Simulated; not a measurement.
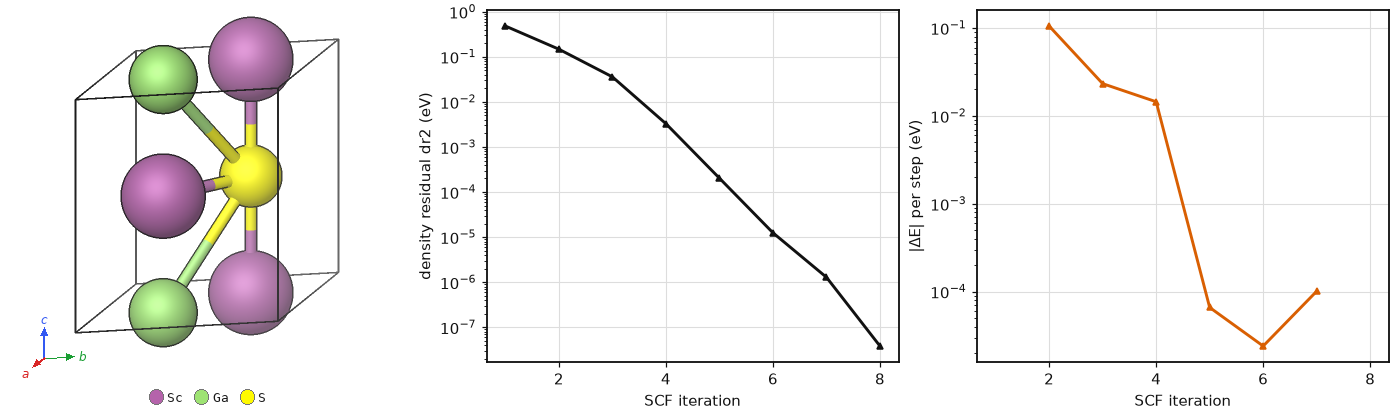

Beside the plot: the structure in its conventional cell.

The plot shows the SCF iterations of a calculation: density residual dr2, step-to-step change of the Harris–Foulkes energy. Energy differences below 3 × 10⁻⁶ eV aren't drawn. The starting density is a sum of atomic densities corrected by a trained network.

Sc2GaS (4 atoms in the cell), run with an electronic-structure code.

```
crystal:
  lattice:
    - [3.21251177, 0.0, 0.0]
    - [-1.60625589, 2.7821168, 0.0]
    - [0.0, 0.0, 3.71794056]
  atoms:
    - { symbol: Sc, position: [0.6666666667, 0.3333333333, 0.5] }
    - { symbol: Sc, position: [0.3333333333, 0.6666666667, 0.0] }
    - { symbol: Ga, position: [0.6666666667, 0.3333333333, 0.0] }
    - { symbol: S, position: [0.3333333333, 0.6666666667, 0.5] }
basis:
  ecutwfc: 420
kpoints:
  mp_grid: { grid: [12, 12, 10] }
hamiltonian:
  xc: pbe
scf:
  occupations: { method: gaussian, width: 0.1 }
  max_iter: 75
output:
  forces: true
  eigenvalues: true
  stress: true
```

Run as:
```bash
dft run input.yaml --threads 1 --pin off --max-ram 2560MiB --backend cpu --events-out ev --progress --plain --runs-dir out
```

> Was self-consistency reached?

The run converged; it took 8 iterations. The residual falls at every step.

> Read the residual at the first and at the last step drawn.

It starts near 0.5 and ends near 4 × 10⁻⁸ eV.

> Is anything amiss with this input?

The input holds a fault (a lattice far too small). The SCF closed all the same, which doesn't make the results meaningful for the real system.

Time and hardware: the run behind this (4 atoms in its input) took 9.4 s (wall time) on one thread of AMD EPYC 7R43 (Zen 3), with a peak memory of 0.42 GiB. The host was shared with other jobs. The program was a development build.
